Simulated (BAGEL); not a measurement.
**CH4Be (BeMeH): HF/STO-3G (density fitting with qzvpp-jkfit)**

Aim: the vertical singlet–triplet gap of CH4Be (BeMeH) at HF/STO-3G (density fitting with qzvpp-jkfit), from 2 runs. 

Program for the calculation: BAGEL 1.2.2.

7 further runs of the same task are left out: 7 set aside as unsound or not needed. Runs told in other sessions of the task aren't counted.

## Step 1: Starting point

CH4Be has 6 atoms, charge 0, and is taken as a singlet. As SMILES, `[H][Be][CH3]`. Geometry: a GFN2-xTB relaxation, a rough one for these elements and not checked as a minimum.

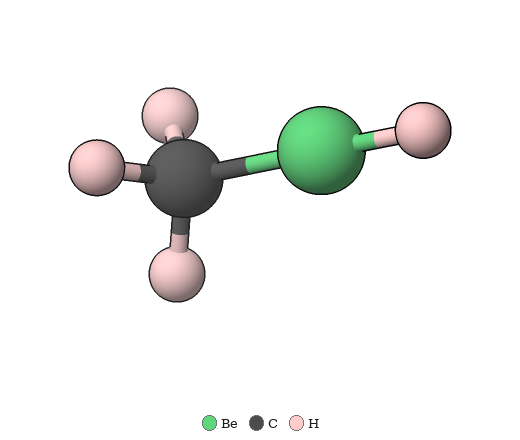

Viewed from a chosen angle; beryllium green, carbon dark grey, hydrogen pink.

## Step 2: The energy at HF/STO-3G (density fitting with qzvpp-jkfit)

Input file calc.json:

```json
{ "bagel" : [

{
  "title" : "molecule",
  "basis" : "sto-3g",
  "df_basis" : "qzvpp-jkfit",
  "angstrom" : "true",
  "geometry" : [
    { "atom" : "Be", "xyz" : [   -0.008130,    0.005930,   -1.161750 ] },
    { "atom" : "C", "xyz" : [    0.001650,    0.000210,    0.563950 ] },
    { "atom" : "H", "xyz" : [   -0.430450,    0.891450,    1.022720 ] },
    { "atom" : "H", "xyz" : [    0.998090,   -0.072360,    1.005040 ] },
    { "atom" : "H", "xyz" : [   -0.550560,   -0.828180,    1.012550 ] },
    { "atom" : "H", "xyz" : [   -0.010600,    0.002940,   -2.442520 ] }
  ]
},
{
  "title" : "hf"
},
{
  "title" : "print",
  "file" : "orbitals.molden",
  "orbitals" : "true"
}

]}
```

Launch:

```console
BAGEL_NUM_THREADS=1 BAGEL calc.json > calc.out
```

Output:

```text
* using 1 threads per process

  ===============================================================
  ===============================================================

  *** Geometry ***

  { "atom" : "Be", "xyz" : [     -0.015363,      0.011206,     -2.195389 ] },
  { "atom" : "C", "xyz" : [      0.003118,      0.000397,      1.065711 ] },
  { "atom" : "H", "xyz" : [     -0.813433,      1.684596,      1.932661 ] },
  { "atom" : "H", "xyz" : [      1.886117,     -0.136741,      1.899250 ] },
  { "atom" : "H", "xyz" : [     -1.040408,     -1.565033,      1.913442 ] },
  { "atom" : "H", "xyz" : [     -0.020031,      0.005556,     -4.615694 ] },

  Number of auxiliary basis functions:      198

  Since a DF basis is specified, we compute 2- and 3-index integrals:
    o Being stored without compression. Storage requirement is 0.000 GB

  Number of basis functions:       14
  Number of electrons      :       14

    * METHOD: MOLECULE                             0.03

  *** RHF ***

  === Nuclear Repulsion ===
    22.8089450682

      * DIIS with orbital gradients will be used.

  === RHF iteration (sto-3g) ===
      0        -54.12935296          0.01346651           0.00
      1        -54.15013094          0.00359082           0.00
      2        -54.15168065          0.00018379           0.00
      3        -54.15168451          0.00005621           0.00
      4        -54.15168479          0.00000808           0.00
      5        -54.15168480          0.00000072           0.00
      6        -54.15168480          0.00000015           0.00
      7        -54.15168480          0.00000003           0.00
      8        -54.15168480          0.00000001           0.00
    * SCF iteration converged.

    * Permanent dipole moment:
           (    0.001057,    -0.002743,    -0.161644) a.u.

    * METHOD: HF                                   0.04

    * METHOD: PRINT                                0.00

  ===============================================================
```

Wall time 0.2 s (1 thread of Arm Neoverse V1, shared host).

## Step 3: The triplet, same level

Input file input.json:

```json
{ "bagel": [

{
  "title": "molecule",
  "basis": "sto-3g",
  "df_basis": "qzvpp-jkfit",
  "angstrom": "true",
  "geometry": [
    { "atom": "Be", "xyz": [      -0.008130,       0.005930,      -1.161750 ] },
    { "atom": "C", "xyz": [       0.001650,       0.000210,       0.563950 ] },
    { "atom": "H", "xyz": [      -0.430450,       0.891450,       1.022720 ] },
    { "atom": "H", "xyz": [       0.998090,      -0.072360,       1.005040 ] },
    { "atom": "H", "xyz": [      -0.550560,      -0.828180,       1.012550 ] },
    { "atom": "H", "xyz": [      -0.010600,       0.002940,      -2.442520 ] }
  ]
},

{
  "title": "uhf",
  "nopen": 2
},

{
  "title": "print",
  "file": "orbitals.molden",
  "orbitals": "true"
}

]}
```

Launch:

```console
BAGEL_NUM_THREADS=1 BAGEL input.json > input.out
```

Output:

```text
* using 1 threads per process

  ===============================================================
  ===============================================================

  *** Geometry ***

  { "atom" : "Be", "xyz" : [     -0.015363,      0.011206,     -2.195389 ] },
  { "atom" : "C", "xyz" : [      0.003118,      0.000397,      1.065711 ] },
  { "atom" : "H", "xyz" : [     -0.813433,      1.684596,      1.932661 ] },
  { "atom" : "H", "xyz" : [      1.886117,     -0.136741,      1.899250 ] },
  { "atom" : "H", "xyz" : [     -1.040408,     -1.565033,      1.913442 ] },
  { "atom" : "H", "xyz" : [     -0.020031,      0.005556,     -4.615694 ] },

  Number of auxiliary basis functions:      198

  Since a DF basis is specified, we compute 2- and 3-index integrals:
    o Being stored without compression. Storage requirement is 0.000 GB

  Number of basis functions:       14
  Number of electrons      :       14

    * METHOD: MOLECULE                             0.03

  *** Open-shell HF ***

  === Nuclear Repulsion ===
    22.8089450682

      * DIIS with orbital gradients will be used.

  === UHF iteration (sto-3g) ===
      0        -53.84759356          0.04009580           0.00
      1        -53.88377284          0.01274712           0.00
      2        -53.88900428          0.00693160           0.00
      3        -53.89178004          0.00542225           0.00
      4        -53.89539895          0.00372494           0.00
      5        -53.89881078          0.00158743           0.00
      6        -53.89874406          0.00222687           0.00
      7        -53.89918380          0.00035942           0.00
      8        -53.89919210          0.00005898           0.00
      9        -53.89919541          0.00002224           0.00
[... 20 lines of this table left out ...]
     30        -53.89919719          0.00000006           0.00
     31        -53.89919719          0.00000004           0.00
     32        -53.89919719          0.00000001           0.00
     33        -53.89919719          0.00000001           0.00
    * SCF iteration converged.

    * S^2 (UHF) is 2.0151

    * Permanent dipole moment:
           (   -0.022545,     0.025378,    -1.993271) a.u.

    * METHOD: UHF                                  0.09

    * METHOD: PRINT                                0.00

  ===============================================================
```

Wall time 0.24 s (1 thread of Arm Neoverse V1, shared host).

## Step 4: Results

At HF/STO-3G (density fitting with qzvpp-jkfit):

```
                                        quantity         value
                           singlet: total energy  -54.15168 Eh
                          singlet: dipole moment        0.41 D
                            singlet: HOMO energy     -10.64 eV
                            singlet: LUMO energy       6.34 eV
                          singlet: HOMO–LUMO gap      16.99 eV
                           triplet: total energy  -53.89920 Eh
                          triplet: dipole moment        5.07 D
                                   triplet: ⟨S²⟩         2.015
vertical energy of the triplet above the singlet      6.871 eV
```

**Reading.** At this shape the triplet lies 6.87 eV (158 kcal/mol) above the singlet. In a minimal basis such a difference can be off by several eV, whatever the method.
